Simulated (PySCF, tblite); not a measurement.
# C₅H₈: bond homolysis, part 4 of 4

tblite 0.8.0 and PySCF 2.14.0. Atoms count from 0. Earlier steps stand in the parts before.

## 26. Bond homolysis: M06-2X/def2-TZVP

This step combines the energies above: geometries from PBE0-D3(BJ)/def2-SVP, zero-point and thermal terms from GFN2-xTB.

What the job is given:

```
{"job": {"kind": "bd", "cap": 8, "geom": {"xc": "PBE0", "basis": "def2-SVP", "d3": "d3bj", "grid": 1}, "level": {"xc": "M06-2X", "basis": "def2-TZVP", "grid": 3}}, "charge": 0, "multiplicity": 1}
C      1.840281    -0.078628    -0.448819
C      0.406891     0.095198    -0.111771
C     -0.430614     1.142224    -0.002964
C     -1.625240     0.298564     0.369107
C     -0.660394    -0.917121     0.245415
H      1.962555    -0.711048    -1.344347
H      2.381318    -0.582743     0.369546
H      2.328375     0.887844    -0.640843
H     -0.299015     2.220134    -0.135983
H     -2.462114     0.300163    -0.349484
H     -2.037837     0.461936     1.378971
H     -0.917730    -1.639302    -0.547993
H     -0.491274    -1.476302     1.181369
```

Output (the driver's rows laid out field by field):

```text
homolysis bond by bond, M06-2X/def2-TZVP // PBE0-D3(BJ)/def2-SVP

row 1
  atoms                   2 8
  elements                C H
  length                  1.094
  fragments               formula C5H7, charge 0, multiplicity 2, smiles CC1=[C]CC1, kept yes, pieces 1, point_group Cs, largest_spin C 0.928; formula H, charge 0, multiplicity 2, smiles [H], kept yes, pieces 1
  electronic              487.97
  zero_kelvin             455.12
  enthalpy                461.26
  free_energy             425.56

row 2
  atoms                   4 11
  elements                C H
  length                  1.1033
  fragments               formula C5H7, charge 0, multiplicity 2, smiles CC1=CC[CH]1, kept yes, pieces 1, point_group C1, largest_spin C 0.66; formula H, charge 0, multiplicity 2, smiles [H], kept yes, pieces 1
  electronic              413.99
  zero_kelvin             377.14
  enthalpy                384.1
  free_energy             346.23

row 3
  atoms                   0 5
  elements                C H
  length                  1.1031
  fragments               formula C5H7, charge 0, multiplicity 2, smiles [CH2]C1=CCC1, kept yes, pieces 1, point_group Cs, largest_spin C 0.623; formula H, charge 0, multiplicity 2, smiles [H], kept yes, pieces 1
  electronic              394.07
  zero_kelvin             358.57
  enthalpy                363.77
  free_energy             330.57

row 4
  atoms                   0 1
  elements                C C
  length                  1.4827
  fragments               formula CH3, charge 0, multiplicity 2, smiles [CH3], kept yes, pieces 1, point_group D3h, largest_spin C 1.11; formula C4H5, charge 0, multiplicity 2, smiles [C]1=CCC1, kept yes, pieces 1, point_group Cs, largest_spin C 0.935
  electronic              459.76
  zero_kelvin             431.29
  enthalpy                437.48
  free_energy             388.91

row 5
  atoms                   3 9
  elements                C H
  length                  1.1031
  fragments               formula C5H7, charge 0, multiplicity 2, smiles CC1=C[CH]C1, kept yes, pieces 1, point_group Cs, largest_spin C 0.647; formula H, charge 0, multiplicity 2, smiles [H], kept yes, pieces 1
  electronic              411.13
  zero_kelvin             374.95
  enthalpy                381.59
  free_energy             344.99
```

Wall time 8.4 min (1 thread of Arm Neoverse N1, shared host); peak memory 0.79 GiB.

Some single points behind these values are not shown above.

Dissociation energies (kJ/mol, gas phase, 298 K for the thermal columns):

| bond | fragments | electronic | enthalpy | free energy |
| --- | --- | --- | --- | --- |
| C2–H8 | CC1=[C]CC1 + [H] | 488.0 | 461.3 | 425.6 |
| C4–H11 | CC1=CC[CH]1 + [H] | 414.0 | 384.1 | 346.2 |
| C0–H5 | [CH2]C1=CCC1 + [H] | 394.1 | 363.8 | 330.6 |
| C0–C1 | [CH3] + [C]1=CCC1 | 459.8 | 437.5 | 388.9 |
| C3–H9 | CC1=C[CH]C1 + [H] | 411.1 | 381.6 | 345.0 |

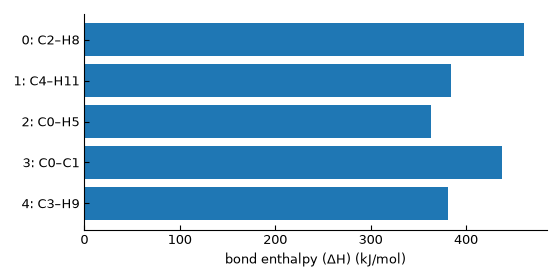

Dissociation energies, as enthalpies.

## 27. Single point (C5H8): M06/ma-def2-SVP

Geometry: PBE0-D3(BJ)/def2-SVP.

The job, as its differences from that of step 26:

```diff
@@ -1,2 +1,2 @@
-{"job": {"kind": "bd", "cap": 8, "geom": {"xc": "PBE0", "basis": "def2-SVP", "d3": "d3bj", "grid": 1}, "level": {"xc": "M06-2X", "basis": "def2-TZVP", "grid": 3}}, "charge": 0, "multiplicity": 1}
+{"job": {"kind": "sp", "xc": "M06", "basis": "ma-def2-SVP", "grid": 3}, "charge": 0, "multiplicity": 1}
 C      1.840281    -0.078628    -0.448819
```

The program printed:

```text
coarse grid: 45680 points
cycle   1  E = -194.9495626781  dE =  5.837e-01  |g| = 3.699e-01  |ddm| = 5.282e+00
cycle   2  E = -194.9394520703  dE =  1.011e-02  |g| = 4.320e-01  |ddm| = 1.652e+00
cycle   3  E = -194.9917622600  dE = -5.231e-02  |g| = 3.407e-02  |ddm| = 9.131e-01
cycle   4  E = -194.9919420278  dE = -1.798e-04  |g| = 2.212e-02  |ddm| = 1.038e-01
cycle   5  E = -194.9920542117  dE = -1.122e-04  |g| = 5.074e-03  |ddm| = 5.327e-02
cycle   6  E = -194.9920585389  dE = -4.327e-06  |g| = 3.001e-03  |ddm| = 1.606e-02
final grid: 149056 points
cycle   7  E = -194.9921711204  dE =  3.279e-07  |g| = 5.372e-03  |ddm| = 3.078e-02
cycle   8  E = -194.9921540908  dE =  1.703e-05  |g| = 9.748e-03  |ddm| = 1.875e-02
cycle   9  E = -194.9921786249  dE = -2.453e-05  |g| = 3.269e-04  |ddm| = 1.201e-02
cycle  10  E = -194.9921786501  dE = -2.514e-08  |g| = 6.319e-05  |ddm| = 5.842e-04
cycle  11  E = -194.9921786510  dE = -9.807e-10  |g| = 1.575e-05  |ddm| = 1.467e-04
converged SCF energy = -194.9921786510
```

It took 18 s on 1 thread of Arm Neoverse N1, shared host.

## 28. Single point (C₅H₇ radical, CC1=[C]CC1): M06/ma-def2-SVP

Geometry: PBE0-D3(BJ)/def2-SVP.

What the job is given:

```
{"job": {"kind": "sp", "xc": "M06", "basis": "ma-def2-SVP", "grid": 3}, "charge": 0, "multiplicity": 2}
C      1.863683    -0.086245    -0.450450
C      0.434435     0.097864    -0.120407
C     -0.443347     1.096954     0.005079
C     -1.658863     0.295034     0.369558
C     -0.665450    -0.898526     0.232901
H      1.986597    -0.722332    -1.342919
H      2.401110    -0.583537     0.374153
H      2.348847     0.880298    -0.645870
H     -2.484630     0.303447    -0.358403
H     -2.062778     0.455536     1.380997
H     -0.924057    -1.604645    -0.574669
H     -0.500035    -1.452194     1.172989
```

The program printed:

```text
coarse grid: 43208 points
cycle   1  E = -194.2736869752  dE =  6.195e-01  |g| = 2.180e-01  |ddm| = 5.205e+00
cycle   2  E = -194.2784105304  dE = -4.724e-03  |g| = 2.237e-01  |ddm| = 2.683e+00
cycle   3  E = -194.3077099331  dE = -2.930e-02  |g| = 3.129e-02  |ddm| = 1.343e+00
cycle   4  E = -194.3084023658  dE = -6.924e-04  |g| = 2.496e-02  |ddm| = 1.804e-01
cycle   5  E = -194.3088174224  dE = -4.151e-04  |g| = 1.158e-02  |ddm| = 1.241e-01
cycle   6  E = -194.3089783214  dE = -1.609e-04  |g| = 5.279e-03  |ddm| = 4.956e-02
cycle   7  E = -194.3090257123  dE = -4.739e-05  |g| = 2.387e-03  |ddm| = 4.011e-02
cycle   8  E = -194.3090400570  dE = -1.434e-05  |g| = 9.296e-04  |ddm| = 1.205e-02
cycle   9  E = -194.3090437476  dE = -3.691e-06  |g| = 4.839e-04  |ddm| = 6.575e-03
final grid: 139248 points
cycle  10  E = -194.3091245412  dE = -5.263e-06  |g| = 6.374e-04  |ddm| = 2.237e-02
cycle  11  E = -194.3091247281  dE = -1.869e-07  |g| = 6.470e-04  |ddm| = 2.786e-03
cycle  12  E = -194.3091249711  dE = -2.430e-07  |g| = 1.742e-04  |ddm| = 1.774e-03
cycle  13  E = -194.3091250281  dE = -5.696e-08  |g| = 1.312e-04  |ddm| = 6.555e-04
cycle  14  E = -194.3091250632  dE = -3.515e-08  |g| = 8.473e-05  |ddm| = 8.037e-04
cycle  15  E = -194.3091250832  dE = -2.002e-08  |g| = 3.054e-05  |ddm| = 4.940e-04
cycle  16  E = -194.3091250855  dE = -2.305e-09  |g| = 1.365e-05  |ddm| = 2.059e-04
converged SCF energy = -194.3091250855
```

It took 37 s on 1 thread of Arm Neoverse N1, shared host.

## 29. Single point (H radical): M06/ma-def2-SVP

Geometry: atom.

What the job is given:

```
{"job": {"kind": "sp", "xc": "M06", "basis": "ma-def2-SVP", "grid": 3}, "charge": 0, "multiplicity": 2}
H      0.000000     0.000000     0.000000
```

The program printed:

```text
coarse grid: 2472 points
cycle   1  E = -0.4956832552  dE = -7.013e-02  |g| = 3.882e-02  |ddm| = 4.588e-01
cycle   2  E = -0.4978453490  dE = -2.162e-03  |g| = 2.452e-03  |ddm| = 1.020e-01
cycle   3  E = -0.4978541458  dE = -8.797e-06  |g| = 1.958e-05  |ddm| = 6.926e-03
final grid: 9808 points
cycle   4  E = -0.4978539910  dE = -5.043e-10  |g| = 1.327e-06  |ddm| = 4.925e-05
converged SCF energy = -0.4978539910
```

Run time: 0.11 s. Hardware: 1 thread of Arm Neoverse N1, shared host.

## 30. Single point (C₅H₇ radical, CC1=CC[CH]1): M06/ma-def2-SVP

Geometry: PBE0-D3(BJ)/def2-SVP.

What the job is given:

```
{"job": {"kind": "sp", "xc": "M06", "basis": "ma-def2-SVP", "grid": 3}, "charge": 0, "multiplicity": 2}
C      1.854863    -0.074452    -0.402568
C      0.421382     0.098276    -0.042164
C     -0.462426     1.182405    -0.085851
C     -1.608724     0.339714     0.453454
C     -0.565083    -0.766978     0.460692
H      1.961483    -0.688010    -1.311723
H      2.408041    -0.585240     0.400492
H      2.337870     0.894632    -0.591441
H     -0.373747     2.228588    -0.384793
H     -2.462085     0.192675    -0.232139
H     -2.002267     0.637767     1.441463
H     -0.588608    -1.819058     0.750566
```

The program printed:

```text
coarse grid: 43208 points
cycle   1  E = -194.3036067535  dE =  6.290e-01  |g| = 2.347e-01  |ddm| = 5.259e+00
cycle   2  E = -194.3024707130  dE =  1.136e-03  |g| = 2.585e-01  |ddm| = 1.046e+00
cycle   3  E = -194.3404703249  dE = -3.800e-02  |g| = 2.841e-02  |ddm| = 5.946e-01
cycle   4  E = -194.3409474033  dE = -4.771e-04  |g| = 2.219e-02  |ddm| = 8.542e-02
cycle   5  E = -194.3412544035  dE = -3.070e-04  |g| = 5.775e-03  |ddm| = 4.998e-02
cycle   6  E = -194.3413059159  dE = -5.151e-05  |g| = 3.355e-03  |ddm| = 2.142e-02
cycle   7  E = -194.3413202708  dE = -1.435e-05  |g| = 1.502e-03  |ddm| = 1.029e-02
cycle   8  E = -194.3413227169  dE = -2.446e-06  |g| = 2.416e-04  |ddm| = 6.386e-03
final grid: 139248 points
cycle   9  E = -194.3413847207  dE = -4.654e-06  |g| = 6.345e-04  |ddm| = 3.161e-02
cycle  10  E = -194.3413846901  dE =  3.055e-08  |g| = 7.203e-04  |ddm| = 3.674e-03
cycle  11  E = -194.3413849579  dE = -2.677e-07  |g| = 1.338e-04  |ddm| = 1.217e-03
cycle  12  E = -194.3413849657  dE = -7.818e-09  |g| = 7.103e-05  |ddm| = 3.775e-04
converged SCF energy = -194.3413849657
```

Run time: 26 s. Hardware: 1 thread of Arm Neoverse N1, shared host.

## 31. Single point (C5H7 radical, [CH2]C1=CCC1): M06/ma-def2-SVP

Geometry: PBE0-D3(BJ)/def2-SVP.

What the job is given:

```
{"job": {"kind": "sp", "xc": "M06", "basis": "ma-def2-SVP", "grid": 3}, "charge": 0, "multiplicity": 2}
C      1.810735     0.036129    -0.235450
C      0.456058     0.137606    -0.014823
C     -0.471663     1.185140    -0.005325
C     -1.634804     0.295273     0.327174
C     -0.620710    -0.884866     0.321000
H      2.321941    -0.927828    -0.184173
H      2.407533     0.921655    -0.468170
H     -0.383727     2.261313    -0.177129
H     -2.428128     0.235409    -0.438760
H     -2.123640     0.487202     1.298693
H     -0.798115    -1.645139    -0.455712
H     -0.493685    -1.392842     1.289820
```

The program printed:

```text
coarse grid: 43208 points
cycle   1  E = -194.3110887051  dE =  6.042e-01  |g| = 2.280e-01  |ddm| = 3.668e+00
cycle   2  E = -194.3097054948  dE =  1.383e-03  |g| = 2.563e-01  |ddm| = 8.805e-01
cycle   3  E = -194.3472670267  dE = -3.756e-02  |g| = 3.234e-02  |ddm| = 5.098e-01
cycle   4  E = -194.3478352812  dE = -5.683e-04  |g| = 2.342e-02  |ddm| = 7.982e-02
cycle   5  E = -194.3481866792  dE = -3.514e-04  |g| = 5.551e-03  |ddm| = 4.560e-02
cycle   6  E = -194.3482370932  dE = -5.041e-05  |g| = 2.357e-03  |ddm| = 1.976e-02
cycle   7  E = -194.3482463999  dE = -9.307e-06  |g| = 1.730e-03  |ddm| = 1.099e-02
final grid: 139248 points
cycle   8  E = -194.3484020818  dE = -3.004e-06  |g| = 3.139e-03  |ddm| = 2.930e-02
cycle   9  E = -194.3483929201  dE =  9.162e-06  |g| = 5.128e-03  |ddm| = 1.253e-02
cycle  10  E = -194.3484075910  dE = -1.467e-05  |g| = 3.782e-04  |ddm| = 7.500e-03
cycle  11  E = -194.3484076680  dE = -7.706e-08  |g| = 8.615e-05  |ddm| = 6.141e-04
cycle  12  E = -194.3484076779  dE = -9.865e-09  |g| = 2.914e-05  |ddm| = 2.660e-04
converged SCF energy = -194.3484076779
```

Run time: 29 s. Hardware: 1 thread of Arm Neoverse N1, shared host.

## 32. Single point (CH3 radical): M06/ma-def2-SVP

Geometry: PBE0-D3(BJ)/def2-SVP.

What the job is given:

```
{"job": {"kind": "sp", "xc": "M06", "basis": "ma-def2-SVP", "grid": 3}, "charge": 0, "multiplicity": 2}
C      2.133646    -0.118623    -0.527649
H      1.844294    -0.724977    -1.386491
H      2.315620    -0.592252     0.437529
H      2.240217     0.961349    -0.633757
```

The program printed:

```text
coarse grid: 12600 points
cycle   1  E = -39.7604662032  dE = -1.781e-01  |g| = 1.052e-01  |ddm| = 1.148e+00
cycle   2  E = -39.7636295342  dE = -3.163e-03  |g| = 8.642e-02  |ddm| = 1.746e-01
cycle   3  E = -39.7681304833  dE = -4.501e-03  |g| = 1.539e-02  |ddm| = 8.565e-02
cycle   4  E = -39.7683266186  dE = -1.961e-04  |g| = 1.952e-03  |ddm| = 1.989e-02
cycle   5  E = -39.7683323139  dE = -5.695e-06  |g| = 3.301e-04  |ddm| = 4.457e-03
final grid: 43544 points
cycle   6  E = -39.7683517179  dE = -4.901e-06  |g| = 4.137e-04  |ddm| = 2.699e-03
cycle   7  E = -39.7683518393  dE = -1.215e-07  |g| = 2.006e-04  |ddm| = 8.022e-04
cycle   8  E = -39.7683518643  dE = -2.500e-08  |g| = 8.410e-05  |ddm| = 2.458e-04
cycle   9  E = -39.7683518699  dE = -5.580e-09  |g| = 3.202e-05  |ddm| = 1.112e-04
converged SCF energy = -39.7683518699
```

It took 1.5 s on 1 thread of Arm Neoverse N1, shared host.

## 33. Single point (C₄H₅ radical): M06/ma-def2-SVP

Geometry: PBE0-D3(BJ)/def2-SVP.

What the job is given:

```
{"job": {"kind": "sp", "xc": "M06", "basis": "ma-def2-SVP", "grid": 3}, "charge": 0, "multiplicity": 2}
C      0.355200     0.107521    -0.109983
C     -0.427102     1.181660    -0.012181
C     -1.605022     0.294344     0.362850
C     -0.659756    -0.942253     0.240229
H     -0.315075     2.258828    -0.138624
H     -2.435038     0.291196    -0.363378
H     -2.001061     0.451110     1.380157
H     -0.916783    -1.653239    -0.559714
H     -0.482941    -1.493300     1.176483
```

The program printed:

```text
coarse grid: 33080 points
cycle   1  E = -155.0219211943  dE =  5.131e-01  |g| = 1.802e-01  |ddm| = 4.925e+00
cycle   2  E = -155.0269322140  dE = -5.011e-03  |g| = 1.828e-01  |ddm| = 2.373e+00
cycle   3  E = -155.0461814083  dE = -1.925e-02  |g| = 3.278e-02  |ddm| = 7.116e-01
cycle   4  E = -155.0469616656  dE = -7.803e-04  |g| = 2.070e-02  |ddm| = 1.754e-01
cycle   5  E = -155.0472874478  dE = -3.258e-04  |g| = 1.294e-02  |ddm| = 1.119e-01
cycle   6  E = -155.0474700518  dE = -1.826e-04  |g| = 4.065e-03  |ddm| = 3.844e-02
cycle   7  E = -155.0475112341  dE = -4.118e-05  |g| = 2.649e-03  |ddm| = 2.026e-02
cycle   8  E = -155.0475220134  dE = -1.078e-05  |g| = 9.900e-04  |ddm| = 9.092e-03
cycle   9  E = -155.0475269482  dE = -4.935e-06  |g| = 3.697e-04  |ddm| = 6.505e-03
final grid: 105512 points
cycle  10  E = -155.0475046631  dE = -4.826e-06  |g| = 5.541e-04  |ddm| = 1.393e-02
cycle  11  E = -155.0475048152  dE = -1.520e-07  |g| = 5.664e-04  |ddm| = 3.372e-03
cycle  12  E = -155.0475050028  dE = -1.877e-07  |g| = 1.844e-04  |ddm| = 1.977e-03
cycle  13  E = -155.0475050539  dE = -5.112e-08  |g| = 1.254e-04  |ddm| = 5.759e-04
cycle  14  E = -155.0475050851  dE = -3.118e-08  |g| = 7.105e-05  |ddm| = 5.155e-04
cycle  15  E = -155.0475051042  dE = -1.911e-08  |g| = 2.135e-05  |ddm| = 4.506e-04
cycle  16  E = -155.0475051058  dE = -1.638e-09  |g| = 7.716e-06  |ddm| = 1.720e-04
converged SCF energy = -155.0475051058
```

Run time: 20 s. Hardware: 1 thread of Arm Neoverse N1, shared host.

## 34. Single point (C5H7 radical, CC1=C[CH]C1): M06/ma-def2-SVP

Geometry: PBE0-D3(BJ)/def2-SVP.

What the job is given:

```
{"job": {"kind": "sp", "xc": "M06", "basis": "ma-def2-SVP", "grid": 3}, "charge": 0, "multiplicity": 2}
C      1.861619    -0.095799    -0.524106
C      0.465686     0.074578    -0.072861
C     -0.400449     1.151020     0.151882
C     -1.459511     0.329317     0.553947
C     -0.614797    -0.919550     0.346390
H      1.921495    -0.722257    -1.432269
H      2.477177    -0.601730     0.241577
H      2.330448     0.873349    -0.749134
H     -0.283731     2.233396     0.048567
H     -2.484654     0.496092     0.884873
H     -0.959206    -1.609480    -0.444553
H     -0.393026    -1.508914     1.253974
```

The program printed:

```text
coarse grid: 43208 points
cycle   1  E = -194.3024671184  dE =  6.369e-01  |g| = 2.427e-01  |ddm| = 3.555e+00
cycle   2  E = -194.3014453445  dE =  1.022e-03  |g| = 2.666e-01  |ddm| = 1.302e+00
cycle   3  E = -194.3418592551  dE = -4.041e-02  |g| = 2.484e-02  |ddm| = 7.894e-01
cycle   4  E = -194.3423266820  dE = -4.674e-04  |g| = 1.874e-02  |ddm| = 7.946e-02
cycle   5  E = -194.3425652989  dE = -2.386e-04  |g| = 5.819e-03  |ddm| = 5.205e-02
cycle   6  E = -194.3426114604  dE = -4.616e-05  |g| = 3.965e-03  |ddm| = 1.764e-02
cycle   7  E = -194.3426270577  dE = -1.560e-05  |g| = 1.694e-03  |ddm| = 1.112e-02
cycle   8  E = -194.3426299384  dE = -2.881e-06  |g| = 3.578e-04  |ddm| = 5.833e-03
final grid: 139248 points
cycle   9  E = -194.3426604573  dE = -4.282e-06  |g| = 7.331e-04  |ddm| = 2.377e-02
cycle  10  E = -194.3426602468  dE =  2.106e-07  |g| = 9.908e-04  |ddm| = 3.590e-03
cycle  11  E = -194.3426607695  dE = -5.228e-07  |g| = 1.375e-04  |ddm| = 1.650e-03
cycle  12  E = -194.3426607783  dE = -8.802e-09  |g| = 6.167e-05  |ddm| = 3.842e-04
converged SCF energy = -194.3426607783
```

Run time: 26 s. Hardware: 1 thread of Arm Neoverse N1, shared host.

## 35. Bond homolysis: M06/ma-def2-SVP

This step combines the energies above: geometries from PBE0-D3(BJ)/def2-SVP, zero-point and thermal terms from GFN2-xTB.

What the job is given:

```
{"job": {"kind": "bd", "cap": 8, "geom": {"xc": "PBE0", "basis": "def2-SVP", "d3": "d3bj", "grid": 1}, "level": {"xc": "M06", "basis": "ma-def2-SVP", "grid": 3}}, "charge": 0, "multiplicity": 1}
C      1.840281    -0.078628    -0.448819
C      0.406891     0.095198    -0.111771
C     -0.430614     1.142224    -0.002964
C     -1.625240     0.298564     0.369107
C     -0.660394    -0.917121     0.245415
H      1.962555    -0.711048    -1.344347
H      2.381318    -0.582743     0.369546
H      2.328375     0.887844    -0.640843
H     -0.299015     2.220134    -0.135983
H     -2.462114     0.300163    -0.349484
H     -2.037837     0.461936     1.378971
H     -0.917730    -1.639302    -0.547993
H     -0.491274    -1.476302     1.181369
```

Output (the driver's rows laid out field by field):

```text
homolysis bond by bond, M06/ma-def2-SVP // PBE0-D3(BJ)/def2-SVP

row 1
  atoms                   2 8
  elements                C H
  length                  1.094
  fragments               formula C5H7, charge 0, multiplicity 2, smiles CC1=[C]CC1, kept yes, pieces 1, point_group Cs, largest_spin C 0.977; formula H, charge 0, multiplicity 2, smiles [H], kept yes, pieces 1
  electronic              486.24
  zero_kelvin             453.39
  enthalpy                459.54
  free_energy             423.84

row 2
  atoms                   4 11
  elements                C H
  length                  1.1033
  fragments               formula C5H7, charge 0, multiplicity 2, smiles CC1=CC[CH]1, kept yes, pieces 1, point_group C1, largest_spin C 0.658; formula H, charge 0, multiplicity 2, smiles [H], kept yes, pieces 1
  electronic              401.54
  zero_kelvin             364.69
  enthalpy                371.66
  free_energy             333.79

row 3
  atoms                   0 5
  elements                C H
  length                  1.1031
  fragments               formula C5H7, charge 0, multiplicity 2, smiles [CH2]C1=CCC1, kept yes, pieces 1, point_group Cs, largest_spin C 0.622; formula H, charge 0, multiplicity 2, smiles [H], kept yes, pieces 1
  electronic              383.1
  zero_kelvin             347.61
  enthalpy                352.8
  free_energy             319.6

row 4
  atoms                   0 1
  elements                C C
  length                  1.4827
  fragments               formula CH3, charge 0, multiplicity 2, smiles [CH3], kept yes, pieces 1, point_group D3h, largest_spin C 1.106; formula C4H5, charge 0, multiplicity 2, smiles [C]1=CCC1, kept yes, pieces 1, point_group Cs, largest_spin C 0.985
  electronic              462.93
  zero_kelvin             434.47
  enthalpy                440.66
  free_energy             392.09

row 5
  atoms                   3 9
  elements                C H
  length                  1.1031
  fragments               formula C5H7, charge 0, multiplicity 2, smiles CC1=C[CH]C1, kept yes, pieces 1, point_group Cs, largest_spin C 0.642; formula H, charge 0, multiplicity 2, smiles [H], kept yes, pieces 1
  electronic              398.19
  zero_kelvin             362.01
  enthalpy                368.66
  free_energy             332.06
```

It took 2.6 min on 1 thread of Arm Neoverse N1, shared host.

Dissociation energies (kJ/mol, gas phase, 298 K for the thermal columns):

| bond | fragments | electronic | enthalpy | free energy |
| --- | --- | --- | --- | --- |
| C2–H8 | CC1=[C]CC1 + [H] | 486.2 | 459.5 | 423.8 |
| C4–H11 | CC1=CC[CH]1 + [H] | 401.5 | 371.7 | 333.8 |
| C0–H5 | [CH2]C1=CCC1 + [H] | 383.1 | 352.8 | 319.6 |
| C0–C1 | [CH3] + [C]1=CCC1 | 462.9 | 440.7 | 392.1 |
| C3–H9 | CC1=C[CH]C1 + [H] | 398.2 | 368.7 | 332.1 |

## 36. Results

This closing draws on all 4 parts.

| quantity | value |
| --- | --- |
| strongest single infrared mode (GFN2-xTB) | 2994 cm⁻¹, 95 km/mol |
| zero-point energy (GFN2-xTB) | 70.7 kcal/mol |
| point group | Cs |
| rotational constants (main isotopes) | 11.76, 4.24, 3.31 GHz |
| bond enthalpy (ΔH), C2–H8 (M06-2X/def2-TZVP) | 461.3 kJ/mol |
| bond enthalpy (ΔH), C4–H11 (M06-2X/def2-TZVP) | 384.1 kJ/mol |
| bond enthalpy (ΔH), C0–H5 (M06-2X/def2-TZVP) | 363.8 kJ/mol |
| bond enthalpy (ΔH), C0–C1 (M06-2X/def2-TZVP) | 437.5 kJ/mol |
| bond enthalpy (ΔH), C3–H9 (M06-2X/def2-TZVP) | 381.6 kJ/mol |
| bond enthalpy (ΔH), C2–H8 (M06/ma-def2-SVP) | 459.5 kJ/mol |
| bond enthalpy (ΔH), C4–H11 (M06/ma-def2-SVP) | 371.7 kJ/mol |

**Reading.** All 33 modes are real, so the xTB geometry is a minimum. GFN2-xTB is a fitted tight-binding method: band positions and strengths are rough. Its intensities can rank the bands wrongly. Relaxing lowered the energy by 0.040 eV in 3 steps; the close pair that moved most is C2–H8, from 1.075 to 1.094 Å (PBE0/def2-SVP). No frequency check was run at this level, so the end point may be a saddle. At M06-2X/def2-TZVP the bond enthalpy (ΔH) runs from 363.8 kJ/mol (C0–H5) to 461.3 kJ/mol (C2–H8). At M06/ma-def2-SVP the bond enthalpy (ΔH) runs from 352.8 kJ/mol (C0–H5) to 459.5 kJ/mol (C2–H8).
